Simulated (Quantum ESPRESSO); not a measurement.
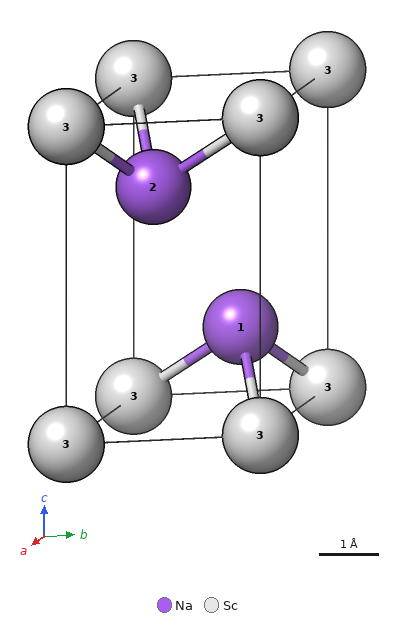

**Figure 1.** The input geometry (ball-and-stick view of the cell of the calculation, seen slightly off an axis; atoms are numbered from 1 in the order of the input). An atom can appear more than once, as a periodic image. Near neighbours in the periodic cell (some may lie outside the picture): Na has 3 Sc at 2.40 Å; Sc has 6 Na at 2.40 Å.

**Fields calculation, with input and output: Na2Sc (part 1 of 2)**

Na2Sc (3 atoms in the cell), computed with Kohn-Sham DFT of a periodic cell, RPBE with D3(BJ), PseudoDojo 0.4.1 SR LDA standard, no spin polarisation (Quantum ESPRESSO 7.5).

The structure was made by swapping elements on the sites of another compound; it need not be a known phase. Some settings of this run were made unusual or wrong on purpose.

Input:
```
&CONTROL
  calculation = 'scf'
  prefix = 'pwscf'
  outdir = './tmp'
  pseudo_dir = './pseudo'
  tprnfor = .true.
  tstress = .true.
  disk_io = 'low'
/
&SYSTEM
  ibrav = 0
  nat = 3
  ntyp = 2
  ecutwfc = 88
  nbnd = 22
  input_dft = 'rpbe'
  occupations = 'smearing'
  smearing = 'gaussian'
  degauss = 0.29399458
  vdw_corr = 'grimme-d3'
  dftd3_version = 4
/
&ELECTRONS
  conv_thr = 6d-10
  electron_maxstep = 75
  mixing_beta = 0.5
/
ATOMIC_SPECIES
Na    22.9898 Na.upf
Sc    44.9559 Sc.upf
CELL_PARAMETERS angstrom
   3.3730850600    0.0000000000    0.0000000000
  -1.6865425300    2.9211773500    0.0000000000
   0.0000000000    0.0000000000    5.6300470300
ATOMIC_POSITIONS crystal
Na     0.3333333300    0.6666666700    0.2500000000
Na     0.6666666700    0.3333333300    0.7500000000
Sc     0.0000000000    0.0000000000    0.0000000000
K_POINTS automatic
9 9 5 0 0 0
```

Launch command:
```bash
OMP_NUM_THREADS=1 pw.x -in pw.in > pw.out
```

Output:
```
This program is part of the open-source Quantum ESPRESSO suite
     for quantum simulation of materials; please cite
         "P. Giannozzi et al., J. Phys.:Condens. Matter 21 395502 (2009);
         "P. Giannozzi et al., J. Phys.:Condens. Matter 29 465901 (2017);
         "P. Giannozzi et al., J. Chem. Phys. 152 154105 (2020);
          URL
     in publications or presentations arising from this work. More details at

     IMPORTANT: XC functional enforced from input :
     Exchange-correlation= RPBE
                           (   1   4  44   4   0   0   0)
     Any further DFT definition will be discarded
     Please, verify this is what you really want

     Message from routine setup:
     using ibrav=0 with symmetry is DISCOURAGED, use correct ibrav instead

     G-vector sticks info
     --------------------
     sticks:   dense  smooth     PW     G-vecs:    dense   smooth      PW
     Sum         979     979    283                41649    41649    6449

     Using Slab Decomposition

     bravais-lattice index     =            0
     lattice parameter (alat)  =       6.3742  a.u.
     unit-cell volume          =     374.3638 (a.u.)^3
     number of atoms/cell      =            3
     number of atomic types    =            2
     number of electrons       =        29.00
     number of Kohn-Sham states=           22
     kinetic-energy cutoff     =      88.0000  Ry
     charge density cutoff     =     352.0000  Ry
     scf convergence threshold =      6.0E-10
     mixing beta               =       0.5000
     number of iterations used =            8  plain     mixing
     Exchange-correlation= RPBE
                           (   1   4  44   4   0   0   0)

     celldm(1)=   6.374207  celldm(2)=   0.000000  celldm(3)=   0.000000
     celldm(4)=   0.000000  celldm(5)=   0.000000  celldm(6)=   0.000000

     crystal axes: (cart. coord. in units of alat)
               a(1) = (   1.000000   0.000000   0.000000 )
               a(2) = (  -0.500000   0.866025   0.000000 )
               a(3) = (   0.000000   0.000000   1.669109 )

     reciprocal axes: (cart. coord. in units 2 pi/alat)
               b(1) = (  1.000000  0.577350 -0.000000 )
               b(2) = (  0.000000  1.154701  0.000000 )
               b(3) = (  0.000000 -0.000000  0.599122 )

     PseudoPot. # 1 for Na read from file:
     Na.upf
     Pseudo is Norm-conserving, Zval =  9.0
     Generated using ONCVPSP code by D. R. Hamann
     Using radial grid of 1968 points,  4 beta functions with:
                l(1) =   0
                l(2) =   0
                l(3) =   1
                l(4) =   1

     PseudoPot. # 2 for Sc read from file:
     Sc.upf
     Pseudo is Norm-conserving + core correction, Zval = 11.0
     Generated using ONCVPSP code by D. R. Hamann
     Using radial grid of 1622 points,  6 beta functions with:
                l(1) =   0
                l(2) =   0
                l(3) =   1
                l(4) =   1
                l(5) =   2
                l(6) =   2

     atomic species   valence    mass     pseudopotential
     Na                9.00    22.98980     Na( 1.00)
     Sc               11.00    44.95590     Sc( 1.00)

     12 Sym. Ops., with inversion, found

   Cartesian axes

     site n.     atom                  positions (alat units)
         1        Na     tau(   1) = (  -0.0000000   0.5773503   0.4172773  )
         2        Na     tau(   2) = (   0.5000000   0.2886751   1.2518318  )
         3        Sc     tau(   3) = (   0.0000000   0.0000000   0.0000000  )

     --------------------------------------------
     DFT-D3 Dispersion Correction (3-body terms):
     --------------------------------------------
       Reference C6 values for interpolation:

         atom   Coordination number   C6
         Na         0.000          3216.06
         Na         0.968           372.21
         Sc         0.000          3044.94
         Sc         1.863           649.01
         Sc         2.900           627.97

       Values used:

         atom   Coordination number  R0_AB[au]  C6      C8
         Na        13.732            3.504    372.21  48432.19
         Na        13.732            3.504    372.21  48432.19
         Sc        11.258            3.676    627.97  82273.04

         Molecular C6 ( Ry / a.u.^6 ) =      3984.55

     number of k points=    50  Gaussian smearing, width (Ry)=  0.2940
                       cart. coord. in units 2pi/alat
        k(    1) = (   0.0000000   0.0000000   0.0000000), wk =   0.0049383
        k(    2) = (   0.0000000   0.0000000   0.1198244), wk =   0.0098765
        k(    3) = (   0.0000000   0.0000000   0.2396488), wk =   0.0098765
        k(    4) = (   0.0000000   0.1283001   0.0000000), wk =   0.0296296
        k(    5) = (   0.0000000   0.1283001   0.1198244), wk =   0.0296296
        k(    6) = (   0.0000000   0.1283001   0.2396488), wk =   0.0296296
        k(    7) = (   0.0000000   0.2566001   0.0000000), wk =   0.0296296
        k(    8) = (   0.0000000   0.2566001   0.1198244), wk =   0.0296296
        k(    9) = (   0.0000000   0.2566001   0.2396488), wk =   0.0296296
        k(   10) = (   0.0000000   0.3849002   0.0000000), wk =   0.0296296
        k(   11) = (   0.0000000   0.3849002   0.1198244), wk =   0.0296296
        k(   12) = (   0.0000000   0.3849002   0.2396488), wk =   0.0296296
        k(   13) = (   0.0000000   0.5132002   0.0000000), wk =   0.0296296
        k(   14) = (   0.0000000   0.5132002   0.1198244), wk =   0.0296296
        k(   15) = (   0.0000000   0.5132002   0.2396488), wk =   0.0296296
        k(   16) = (   0.1111111   0.1924501   0.0000000), wk =   0.0296296
        k(   17) = (   0.1111111   0.1924501   0.1198244), wk =   0.0592593
        k(   18) = (   0.1111111   0.1924501   0.2396488), wk =   0.0592593
        k(   19) = (   0.1111111   0.3207501   0.0000000), wk =   0.0592593
        k(   20) = (   0.1111111   0.3207501   0.1198244), wk =   0.0592593
        k(   21) = (   0.1111111   0.3207501   0.2396488), wk =   0.0592593
        k(   22) = (   0.1111111   0.4490502   0.0000000), wk =   0.0592593
        k(   23) = (   0.1111111   0.4490502   0.1198244), wk =   0.0592593
        k(   24) = (   0.1111111   0.4490502   0.2396488), wk =   0.0592593
        k(   25) = (   0.1111111   0.5773503   0.0000000), wk =   0.0296296
        k(   26) = (   0.1111111   0.5773503   0.1198244), wk =   0.0592593
        k(   27) = (   0.1111111   0.5773503   0.2396488), wk =   0.0592593
        k(   28) = (   0.2222222   0.3849002   0.0000000), wk =   0.0296296
        k(   29) = (   0.2222222   0.3849002   0.1198244), wk =   0.0592593
        k(   30) = (   0.2222222   0.3849002   0.2396488), wk =   0.0592593
        k(   31) = (   0.2222222   0.5132002   0.0000000), wk =   0.0592593
        k(   32) = (   0.2222222   0.5132002   0.1198244), wk =   0.0592593
        k(   33) = (   0.2222222   0.5132002   0.2396488), wk =   0.0592593
        k(   34) = (   0.3333333   0.5773503   0.0000000), wk =   0.0098765
        k(   35) = (   0.3333333   0.5773503   0.1198244), wk =   0.0197531
        k(   36) = (   0.3333333   0.5773503   0.2396488), wk =   0.0197531
        k(   37) = (   0.0000000   0.1283001  -0.1198244), wk =   0.0296296
        k(   38) = (   0.0000000   0.1283001  -0.2396488), wk =   0.0296296
        k(   39) = (   0.0000000   0.2566001  -0.1198244), wk =   0.0296296
        k(   40) = (   0.0000000   0.2566001  -0.2396488), wk =   0.0296296
        k(   41) = (   0.0000000   0.3849002  -0.1198244), wk =   0.0296296
        k(   42) = (   0.0000000   0.3849002  -0.2396488), wk =   0.0296296
        k(   43) = (   0.0000000   0.5132002  -0.1198244), wk =   0.0296296
        k(   44) = (   0.0000000   0.5132002  -0.2396488), wk =   0.0296296
        k(   45) = (  -0.1111111   0.3207501  -0.1198244), wk =   0.0592593
        k(   46) = (  -0.1111111   0.3207501  -0.2396488), wk =   0.0592593
        k(   47) = (  -0.1111111   0.4490502  -0.1198244), wk =   0.0592593
        k(   48) = (  -0.1111111   0.4490502  -0.2396488), wk =   0.0592593
        k(   49) = (  -0.2222222   0.5132002  -0.1198244), wk =   0.0592593
        k(   50) = (  -0.2222222   0.5132002  -0.2396488), wk =   0.0592593

     Dense  grid:    41649 G-vectors     FFT dimensions: (  40,  40,  64)

     Initial potential from superposition of free atoms

     starting charge      28.9867, renormalised to      29.0000
     Starting wfcs are   20 randomized atomic wfcs +    2 random wfcs

     Self-consistent Calculation

     iteration #  1     ecut=    88.00 Ry     beta= 0.50
     Davidson diagonalization with overlap
     ethr =  1.00E-02,  avg # of iterations =  5.8

     total energy              =    -280.67408929 Ry
     estimated scf accuracy    <       0.80771251 Ry

     iteration #  2     ecut=    88.00 Ry     beta= 0.50
     Davidson diagonalization with overlap
     ethr =  2.79E-03,  avg # of iterations =  3.6

     total energy              =    -280.90255932 Ry
     estimated scf accuracy    <       1.03235974 Ry

     iteration #  3     ecut=    88.00 Ry     beta= 0.50
     Davidson diagonalization with overlap
     ethr =  2.79E-03,  avg # of iterations =  2.3

     total energy              =    -281.04799911 Ry
     estimated scf accuracy    <       0.01238806 Ry

     iteration #  4     ecut=    88.00 Ry     beta= 0.50
     Davidson diagonalization with overlap
     ethr =  4.27E-05,  avg # of iterations =  5.4

     total energy              =    -281.05079114 Ry
     estimated scf accuracy    <       0.00142462 Ry

     iteration #  5     ecut=    88.00 Ry     beta= 0.50
     Davidson diagonalization with overlap
     ethr =  4.91E-06,  avg # of iterations =  3.3

     total energy              =    -281.05093852 Ry
     estimated scf accuracy    <       0.00020195 Ry

     iteration #  6     ecut=    88.00 Ry     beta= 0.50
     Davidson diagonalization with overlap
     ethr =  6.96E-07,  avg # of iterations =  2.9

     total energy              =    -281.05095711 Ry
     estimated scf accuracy    <       0.00007630 Ry

     iteration #  7     ecut=    88.00 Ry     beta= 0.50
     Davidson diagonalization with overlap
     ethr =  2.63E-07,  avg # of iterations =  2.1

     total energy              =    -281.05096741 Ry
     estimated scf accuracy    <       0.00000127 Ry

     iteration #  8     ecut=    88.00 Ry     beta= 0.50
     Davidson diagonalization with overlap
     ethr =  4.40E-09,  avg # of iterations =  4.2

     total energy              =    -281.05096774 Ry
     estimated scf accuracy    <       0.00000016 Ry

     iteration #  9     ecut=    88.00 Ry     beta= 0.50
     Davidson diagonalization with overlap
     ethr =  5.40E-10,  avg # of iterations =  2.6

     total energy              =    -281.05096776 Ry
     estimated scf accuracy    <       0.00000001 Ry

     iteration # 10     ecut=    88.00 Ry     beta= 0.50
     Davidson diagonalization with overlap
     ethr =  4.74E-11,  avg # of iterations =  2.8

     End of self-consistent calculation

          k = 0.0000 0.0000 0.0000 (  5263 PWs)   bands (ev):

   -44.7499 -44.7314 -39.6935 -18.9024 -18.7094 -18.7094 -17.4871 -17.4343
   -17.4343 -17.3109 -17.3109 -17.3062   3.4819   6.8255   8.6013   9.7820
     9.7820  11.0943  11.0943  11.9013  19.4854  19.6775

          k = 0.0000 0.0000 0.1198 (  5258 PWs)   bands (ev):

   -44.7489 -44.7323 -39.6935 -18.9026 -18.7094 -18.7094 -17.4760 -17.4327
   -17.4327 -17.3178 -17.3125 -17.3125   3.6698   6.3316   8.6552   9.7815
     9.7815  11.0860  11.0860  12.4975  19.0605  19.8773

          k = 0.0000 0.0000 0.2396 (  5246 PWs)   bands (ev):

   -44.7471 -44.7342 -39.6935 -18.9028 -18.7095 -18.7095 -17.4532 -17.4301
   -17.4301 -17.3412 -17.3150 -17.3150   4.1436   5.4724   8.7055   9.7807
     9.7807  11.0727  11.0727  13.6012  17.7839  20.1735

          k = 0.0000 0.1283 0.0000 (  5255 PWs)   bands (ev):

   -44.7478 -44.7308 -39.6916 -18.9132 -18.7610 -18.7269 -17.4723 -17.4353
   -17.4333 -17.3136 -17.3053 -17.2957   3.7376   7.0243   8.5070   9.6652
     9.9887  11.0589  11.2216  11.9428  17.9019  19.5197

          k = 0.0000 0.1283 0.1198 (  5239 PWs)   bands (ev):

   -44.7469 -44.7317 -39.6916 -18.9132 -18.7606 -18.7268 -17.4706 -17.4347
   -17.4346 -17.3106 -17.3041 -17.3019   3.9251   6.5131   8.6709   9.6015
     9.9888  11.0070  11.0518  12.7359  18.1275  19.1554

          k = 0.0000 0.1283 0.2396 (  5233 PWs)   bands (ev):

   -44.7452 -44.7334 -39.6916 -18.9133 -18.7601 -18.7269 -17.4565 -17.4415
   -17.4326 -17.3169 -17.3062 -17.3040   4.4041   5.6538   8.8216   9.5346
     9.9879  10.8687  11.0364  14.0195  17.5858  18.6943

          k = 0.0000 0.2566 0.0000 (  5233 PWs)   bands (ev):

   -44.7425 -44.7293 -39.6867 -18.9470 -18.8764 -18.7702 -17.4583 -17.4407
   -17.4329 -17.3022 -17.2902 -17.2688   4.4648   7.5389   8.2733   9.4633
    10.5732  10.9720  11.6002  12.0227  15.5240  18.1462

          k = 0.0000 0.2566 0.1198 (  5234 PWs)   bands (ev):

   -44.7419 -44.7300 -39.6867 -18.9464 -18.8752 -18.7698 -17.4696 -17.4506
   -17.4365 -17.2869 -17.2859 -17.2658   4.6529   6.9544   8.6808   9.3240
    10.5740  10.9504  10.9639  13.2045  15.7889  17.6048

          k = 0.0000 0.2566 0.2396 (  5230 PWs)   bands (ev):
```

Timing: the Quantum ESPRESSO run behind this (3 atoms in its input) took 33 s of wall time on one thread of AMD EPYC 9R45 (Zen 5). The host was shared with other jobs, which can slow a run.
